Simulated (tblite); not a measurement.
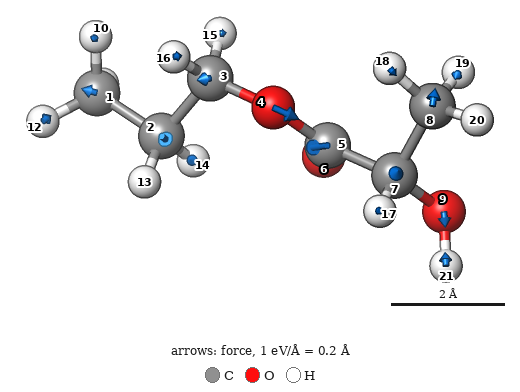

Starting geometry of C6H12O3 with the computed forces as blue arrows. The picture is a ball-and-stick view, seen at a tilt.

The calculation used GFN2-xTB geometry optimisation, gas phase (tblite 0.8.0). 

Question: Is this structure relaxed? If not, where do the atoms go?

Answer: It isn't relaxed: the largest force vector, on a C atom, is 4.07 eV/Å. The final displacements have little in common with the starting forces (cosine between the two patterns 0.24). Over 98 geometry steps the energy falls by 106.9 kJ/mol. An H atom moves most after the best rigid fit: 1.28 Å. Largest moves by element: H 1.28 Å, O 0.46 Å, C 0.20 Å. Among the contacts that change: C–O 1.399 → 1.325 Å, C–O 1.253 → 1.206 Å, C–H 1.129 → 1.091 Å, C–O 1.397 → 1.431 Å. Among the angles between lasting bonds that change: O–C–H 116.6° → 109.1°, C–C–H 103.5° → 110.9°, O–C–C 118.0° → 112.4°. Among other motions, groups turn about C–O by about 135°, C–C by about 50°, C–O by about 25°.

Time and hardware: the GFN2-xTB geometry optimisation behind this (21 atoms in its input) took 1.1 s of wall time on one thread of Arm Neoverse N1, with a peak memory of 0.18 GiB. The host was shared with other jobs, which can slow a run.
